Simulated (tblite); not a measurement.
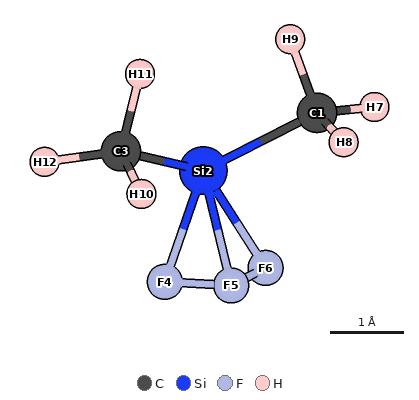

Fig. 1: The starting structure (ball-and-stick view, seen at a tilt; atoms are numbered from 1 in the order of the input).

**Geometry relaxation of C2H6F3Si (charge −1)**

- system: C2H6F3Si, charge −1
- method: GFN2-xTB geometry optimisation, gas phase (tblite 0.8.0)

## The input
```
{"job": {"xc": "GFN2-xTB", "basis": "xTB", "kind": "relax"}, "charge": -1, "multiplicity": 1}
C     -1.400800     0.490300     0.569500
Si     0.034200    -0.680900     0.644700
C      1.465300     0.449500     0.176700
F      0.664100    -1.712700    -0.437400
F     -0.130100    -1.338900    -0.890700
F     -0.802700    -1.744400    -0.296300
H     -2.351300     0.082900     0.928500
H     -1.498100     1.009200    -0.404600
H     -1.058100     1.270500     1.274300
H      1.439900     0.768300    -0.862300
H      1.198400     1.371100     0.774000
H      2.440300     0.034300     0.425200
```

The first line tells a small driver script what to run in tblite; the rest is the geometry in Å.

Run on 1 CPU thread, shared host.

Launched with:
```bash
OMP_NUM_THREADS=1 python <driver script> task.json out
```

## The program's output
```
step      E/eV     max force
  0    -592.10493   42.882
  1    -621.38111   36.279
  2    -630.64268   20.131
  3    -637.49260    9.244
  4    -640.79213    6.647
  5    -642.23710    3.614
  6    -642.54592    1.243
  7    -642.58889    1.201
  8    -642.81494    1.289
  9    -642.86272    0.776
 10    -642.93682    0.499
 11    -642.95703    0.531
 12    -642.97249    0.281
 13    -642.97976    0.256
 14    -642.98840    0.289
 15    -642.99689    0.431
 16    -643.00505    0.361
 17    -643.00949    0.166
 18    -643.01132    0.125
 19    -643.01258    0.126
 20    -643.01366    0.121
 21    -643.01427    0.070
 22    -643.01464    0.052
 23    -643.01500    0.089
 24    -643.01544    0.115
 25    -643.01582    0.085
 26    -643.01603    0.036
 27    -643.01614    0.027
 28    -643.01627    0.057
 29    -643.01648    0.087
 30    -643.01685    0.103
 31    -643.01743    0.100
 32    -643.01837    0.137
 33    -643.02013    0.169
 34    -643.02351    0.313
 35    -643.02763    0.392
 36    -643.03761    0.347
 37    -643.04440    0.230
 38    -643.04550    0.479
 39    -643.05018    0.756
 40    -643.06121    0.319
 41    -643.06751    0.229
 42    -643.07772    0.455
 43    -643.08617    0.317
 44    -643.09360    0.215
 45    -643.10362    0.254
 46    -643.10889    0.196
 47    -643.11404    0.217
 48    -643.11939    0.225
 49    -643.12422    0.197
 50    -643.13009    0.166
 51    -643.13286    0.149
 52    -643.13580    0.210
 53    -643.13956    0.219
 54    -643.14691    0.185
 55    -643.15139    0.175
 56    -643.15647    0.148
 57    -643.15995    0.213
 58    -643.16328    0.189
 59    -643.16849    0.211
 60    -643.18513    0.369
 61    -643.19815    0.417
 62    -643.21305    0.466
 63    -643.22944    0.482
 64    -643.22937    0.980
 65    -643.26977    0.464
 66    -643.30160    0.425
 67    -643.34452    0.391
 68    -643.35371    0.276
 69    -643.37690    0.257
 70    -643.38786    0.212
 71    -643.39642    0.182
 72    -643.39266    0.365
 73    -643.40427    0.128
 74    -643.40572    0.110
 75    -643.40731    0.078
 76    -643.40801    0.063
 77    -643.40916    0.061
 78    -643.40965    0.053
 79    -643.40999    0.048
 80    -643.41023    0.041
 81    -643.41051    0.040
 82    -643.41083    0.042
 83    -643.41120    0.061
 84    -643.41155    0.061
 85    -643.41182    0.045
 86    -643.41202    0.040
 87    -643.41221    0.038
 88    -643.41242    0.036
 89    -643.41263    0.040
 90    -643.41282    0.038
 91    -643.41301    0.035
 92    -643.41320    0.038
 93    -643.41335    0.030
 94    -643.41344    0.028
 95    -643.41350    0.022
 96    -643.41354    0.016
 97    -643.41358    0.014
 98    -643.41360    0.011
 99    -643.41361    0.011
100    -643.41361    0.009
101    -643.41363    0.011
102    -643.41364    0.011
103    -643.41365    0.010
104    -643.41366    0.008
105    -643.41367    0.010
106    -643.41368    0.012
107    -643.41370    0.015
108    -643.41373    0.012
109    -643.41376    0.016
110    -643.41382    0.023
111    -643.41391    0.028
112    -643.41405    0.032
113    -643.41421    0.034
114    -643.41438    0.034
115    -643.41456    0.055
116    -643.41465    0.048
117    -643.41477    0.106
118    -643.41503    0.040
119    -643.41516    0.021
120    -643.41531    0.046
121    -643.41536    0.022
122    -643.41543    0.021
123    -643.41553    0.019
124    -643.41559    0.025
125    -643.41563    0.019
126    -643.41568    0.031
127    -643.41571    0.021
128    -643.41575    0.019
129    -643.41581    0.030
130    -643.41583    0.017
131    -643.41587    0.013
132    -643.41590    0.011
133    -643.41591    0.009
134    -643.41592    0.013
135    -643.41592    0.010
136    -643.41593    0.004
137    -643.41593    0.004
138    -643.41593    0.004
139    -643.41594    0.002
```

## Trajectory as extended XYZ (Å, eV, eV/Å), 12 frames, from step=0 to step=139
```
12
Properties=species:S:1:pos:R:3:forces:R:3 step=0 energy=-592.10493
C    -1.4008    0.4903    0.5695    0.8100   1.6700   0.0390
Si    0.0342   -0.6809    0.6447    0.1040   3.0490  22.6140
C     1.4653    0.4495    0.1767    0.0250   3.0490  -3.2890
F     0.6641   -1.7127   -0.4374   36.5380 -14.6900   9.5030
F    -0.1301   -1.3389   -0.8907   -2.3510  24.2210 -33.8730
F    -0.8027   -1.7444   -0.2963  -36.9130 -19.6510   9.4930
H    -2.3513    0.0829    0.9285    0.0170   0.3080  -0.3580
H    -1.4981    1.0092   -0.4046   -0.7380   0.6000  -0.5840
H    -1.0581    1.2705    1.2743   -0.7330  -0.2020  -0.2380
H     1.4399    0.7683   -0.8623    1.8590   1.9510  -2.7450
H     1.1984    1.3711    0.7740    1.0990  -0.6550  -0.5500
H     2.4403    0.0343    0.4252    0.2810   0.3510  -0.0110
12
Properties=species:S:1:pos:R:3:forces:R:3 step=12 energy=-642.97249
C    -1.3815    0.5106    0.5701    0.1100  -0.1030  -0.0530
Si   -0.0313   -0.8014    0.0138    0.0480   0.2330   0.1240
C     1.4450    0.5013    0.1483   -0.1440  -0.1480  -0.0120
F     1.0737   -2.0696    0.1622    0.2320   0.1380   0.0010
F    -0.2268   -0.7521   -1.6163   -0.0020  -0.1790  -0.0880
F    -1.1345   -2.0485    0.2919   -0.2790   0.0180   0.0300
H    -2.3099    0.0706    0.9293    0.0730  -0.0480  -0.0530
H    -1.6073    1.0670   -0.3365   -0.1250   0.1410   0.1100
H    -1.0450    1.2225    1.3221    0.0140  -0.0510  -0.0410
H     1.5840    0.8898   -0.8593    0.1460   0.0870   0.1040
H     1.2480    1.3475    0.8054   -0.0410  -0.0410  -0.0540
H     2.3867    0.0617    0.4706   -0.0300  -0.0470  -0.0700
12
Properties=species:S:1:pos:R:3:forces:R:3 step=25 energy=-643.01582
C    -1.3799    0.5184    0.5523   -0.0040   0.0000   0.0050
Si   -0.0356   -0.7799   -0.0194   -0.0250  -0.0790  -0.0180
C     1.4392    0.5050    0.1270    0.0050   0.0030   0.0040
F     1.0901   -2.0261    0.1935   -0.0200   0.0290   0.0170
F    -0.2212   -0.8623   -1.6513    0.0200   0.0110   0.0270
F    -1.1561   -2.0173    0.3095    0.0120   0.0200  -0.0060
H    -2.2840    0.0365    0.9143   -0.0110  -0.0050  -0.0080
H    -1.6630    1.1427   -0.2920    0.0180   0.0180  -0.0010
H    -1.0281    1.1837    1.3378    0.0010  -0.0120   0.0140
H     1.6479    0.9452   -0.8454   -0.0060   0.0080  -0.0140
H     1.2356    1.3256    0.8117   -0.0110   0.0150  -0.0030
H     2.3563    0.0279    0.4638    0.0200  -0.0080  -0.0180
12
Properties=species:S:1:pos:R:3:forces:R:3 step=37 energy=-643.04440
C    -1.3766    0.5065    0.5877    0.1020  -0.0980   0.0230
Si   -0.0464   -0.7910   -0.0063   -0.0140  -0.1270  -0.1370
C     1.4048    0.5308    0.0296    0.0920   0.0250   0.0560
F     1.0195   -1.9859    0.5184   -0.0880   0.1540   0.0690
F    -0.0342   -0.9826   -1.6494   -0.1680  -0.0250   0.1550
F    -1.2238   -2.0161    0.1999    0.0920   0.0200  -0.1280
H    -2.3699    0.0768    0.7092    0.1130   0.0200  -0.0530
H    -1.4455    1.3266   -0.1235    0.0060  -0.0020   0.0780
H    -1.0783    0.9205    1.5496   -0.0740   0.0680  -0.0460
H     1.5249    1.0110   -0.9376   -0.0770   0.0340  -0.0800
H     1.2646    1.3235    0.7594   -0.1190   0.0830   0.0630
H     2.3621    0.0792    0.2646    0.1350  -0.1530   0.0000
12
Properties=species:S:1:pos:R:3:forces:R:3 step=50 energy=-643.13009
C    -1.3175    0.4658    0.6436   -0.0110  -0.0090   0.0010
Si   -0.0436   -0.7998   -0.0274    0.0770  -0.0220  -0.0220
C     1.3987    0.5297   -0.0996    0.0150   0.0160  -0.0190
F     0.7778   -1.7264    1.0921    0.0610   0.0330   0.0610
F     0.0164   -1.0368   -1.6858   -0.0090   0.0460   0.0950
F    -1.1816   -2.0677   -0.0228    0.0330   0.0190  -0.0460
H    -2.3286    0.1549    0.4138   -0.1120   0.0760   0.0030
H    -1.1361    1.4460    0.2115   -0.1440  -0.0220   0.0150
H    -1.2372    0.5662    1.7233    0.0090  -0.0380  -0.0480
H     1.3572    1.0850   -1.0349    0.0010   0.0610  -0.0070
H     1.2892    1.2524    0.7094    0.0540   0.0040  -0.0220
H     2.4066    0.1300   -0.0212    0.0250  -0.1640  -0.0110
12
Properties=species:S:1:pos:R:3:forces:R:3 step=63 energy=-643.22944
C    -1.3982    0.4455    0.6040   -0.2030  -0.2700   0.0560
Si   -0.0242   -0.7404    0.0060   -0.3190   0.1960  -0.2580
C     1.4876    0.4664   -0.1306   -0.0030  -0.0990  -0.0860
F     0.5330   -1.3733    1.4911    0.0730   0.1330  -0.0010
F    -0.2158   -0.6728   -1.6970   -0.0380   0.0510  -0.0210
F    -0.7476   -2.2538   -0.1654    0.1790   0.2640   0.0740
H    -2.3920    0.0925    0.3422    0.0530   0.0510  -0.2010
H    -1.2930    1.4794    0.2864    0.0610  -0.1890  -0.1730
H    -1.3648    0.4402    1.6779    0.0020   0.1080   0.4700
H     1.4377    1.0802   -1.0262   -0.1270  -0.0010   0.0110
H     1.5756    1.1356    0.7220   -0.0160  -0.1220   0.0380
H     2.4029   -0.1002   -0.2085    0.3370  -0.1220   0.0910
12
Properties=species:S:1:pos:R:3:forces:R:3 step=75 energy=-643.40731
C    -1.5454    0.4249    0.6295    0.0040  -0.0280   0.0440
Si   -0.0504   -0.6040    0.0292    0.0270   0.0340   0.0460
C     1.6000    0.3460   -0.1530    0.0000   0.0180  -0.0370
F     0.3640   -1.0935    1.6441   -0.0150  -0.0220   0.0110
F    -0.5036   -0.3652   -1.6266    0.0630   0.0230  -0.0390
F    -0.1441   -2.2124   -0.3036   -0.0050  -0.0120   0.0010
H    -2.4834   -0.0309    0.3247    0.0530   0.0020  -0.0320
H    -1.5071    1.4223    0.2021   -0.0560  -0.0070   0.0190
H    -1.5553    0.5121    1.7099   -0.0170   0.0420   0.0130
H     1.5887    1.0257   -0.9984   -0.0280   0.0070  -0.0010
H     1.8134    0.9189    0.7450   -0.0040  -0.0160  -0.0360
H     2.4244   -0.3447   -0.3011   -0.0210  -0.0410   0.0120
12
Properties=species:S:1:pos:R:3:forces:R:3 step=88 energy=-643.41242
C    -1.5621    0.4218    0.6342   -0.0260   0.0210  -0.0020
Si   -0.0449   -0.5771    0.0427   -0.0300  -0.0050  -0.0200
C     1.6167    0.3382   -0.1574    0.0080  -0.0150  -0.0190
F     0.3492   -1.0715    1.6604    0.0170  -0.0020   0.0160
F    -0.4716   -0.3268   -1.6254    0.0010   0.0040   0.0240
F    -0.1353   -2.1832   -0.2980   -0.0200  -0.0220  -0.0080
H    -2.4793   -0.0696    0.3241    0.0150  -0.0140  -0.0050
H    -1.5670    1.4183    0.2025   -0.0010  -0.0160   0.0030
H    -1.5817    0.5163    1.7138   -0.0100   0.0140   0.0060
H     1.5995    1.0134   -1.0051    0.0210   0.0170  -0.0050
H     1.8688    0.9049    0.7319    0.0060   0.0090   0.0160
H     2.4090   -0.3853   -0.3219    0.0190   0.0100  -0.0040
12
Properties=species:S:1:pos:R:3:forces:R:3 step=101 energy=-643.41363
C    -1.5707    0.4188    0.6339    0.0090  -0.0060   0.0030
Si   -0.0434   -0.5669    0.0445    0.0020   0.0020  -0.0010
C     1.6291    0.3346   -0.1596   -0.0080   0.0040   0.0030
F     0.3633   -1.0596    1.6607   -0.0030  -0.0010   0.0040
F    -0.4649   -0.3106   -1.6221    0.0020  -0.0010   0.0010
F    -0.1721   -2.1729   -0.2886   -0.0010   0.0010  -0.0040
H    -2.4761   -0.0981    0.3316   -0.0040   0.0000  -0.0010
H    -1.5961    1.4078    0.1876   -0.0020   0.0000  -0.0070
H    -1.5923    0.5289    1.7121    0.0050   0.0030   0.0030
H     1.6213    1.0132   -1.0054    0.0010   0.0010  -0.0010
H     1.8858    0.8979    0.7316    0.0020  -0.0050  -0.0010
H     2.4173   -0.3938   -0.3247   -0.0020   0.0020   0.0000
12
Properties=species:S:1:pos:R:3:forces:R:3 step=113 energy=-643.41421
C    -1.5708    0.4206    0.6277    0.0070   0.0040   0.0010
Si   -0.0440   -0.5663    0.0408   -0.0120   0.0170   0.0060
C     1.6319    0.3336   -0.1465   -0.0260   0.0000   0.0090
F     0.3442   -1.0744    1.6560    0.0150   0.0010   0.0040
F    -0.4560   -0.2949   -1.6250    0.0060  -0.0050  -0.0150
F    -0.1727   -2.1690   -0.3077    0.0030  -0.0020  -0.0050
H    -2.4734   -0.1372    0.3978   -0.0040   0.0040  -0.0010
H    -1.6364    1.3742    0.1135   -0.0190   0.0010   0.0180
H    -1.5550    0.6031    1.6968    0.0100   0.0060  -0.0230
H     1.6317    1.0253   -0.9816   -0.0130  -0.0130  -0.0110
H     1.8893    0.8847    0.7522    0.0120  -0.0320   0.0030
H     2.4124   -0.4003   -0.3221    0.0210   0.0200   0.0130
12
Properties=species:S:1:pos:R:3:forces:R:3 step=126 energy=-643.41568
C    -1.5708    0.4286    0.6095   -0.0280   0.0030   0.0000
Si   -0.0477   -0.5650    0.0258    0.0000  -0.0060   0.0000
C     1.6351    0.3263   -0.1180    0.0060   0.0020  -0.0100
F     0.3105   -1.0937    1.6427   -0.0040  -0.0040  -0.0040
F    -0.4267   -0.2763   -1.6458    0.0020   0.0020   0.0040
F    -0.1812   -2.1629   -0.3423    0.0000  -0.0030   0.0030
H    -2.4566   -0.1974    0.5471    0.0150   0.0100   0.0120
H    -1.7429    1.2994   -0.0152    0.0120  -0.0110   0.0190
H    -1.4668    0.7548    1.6392   -0.0100   0.0000  -0.0290
H     1.6430    1.0438   -0.9307   -0.0040   0.0130   0.0000
H     1.8879    0.8428    0.8020    0.0090  -0.0030  -0.0060
H     2.4172   -0.4012   -0.3126    0.0000  -0.0030   0.0110
12
Properties=species:S:1:pos:R:3:forces:R:3 step=139 energy=-643.41594
C    -1.5742    0.4304    0.6007    0.0010   0.0010  -0.0010
Si   -0.0490   -0.5629    0.0203    0.0000  -0.0010   0.0010
C     1.6389    0.3228   -0.1049    0.0000   0.0000   0.0000
F     0.2912   -1.1035    1.6365    0.0000   0.0000   0.0000
F    -0.4109   -0.2621   -1.6527    0.0010   0.0010   0.0010
F    -0.1840   -2.1582   -0.3596    0.0000  -0.0010   0.0020
H    -2.4429   -0.2207    0.6274    0.0010   0.0010  -0.0010
H    -1.7978    1.2503   -0.0732    0.0000  -0.0010   0.0000
H    -1.4336    0.8323    1.5984    0.0000  -0.0010  -0.0010
H     1.6507    1.0565   -0.9032    0.0000   0.0020   0.0010
H     1.8959    0.8201    0.8245    0.0000  -0.0010   0.0000
H     2.4169   -0.4056   -0.3124   -0.0010   0.0000  -0.0010
```

## Key numbers

| quantity | value |
| --- | --- |
| outcome | converged |
| total energy | −643.4159 eV |
| wall time | 0.62 s |
| peak memory | 0.18 GiB |

Hardware: one thread of Intel Xeon Platinum 8581C. The machine was shared with other jobs.
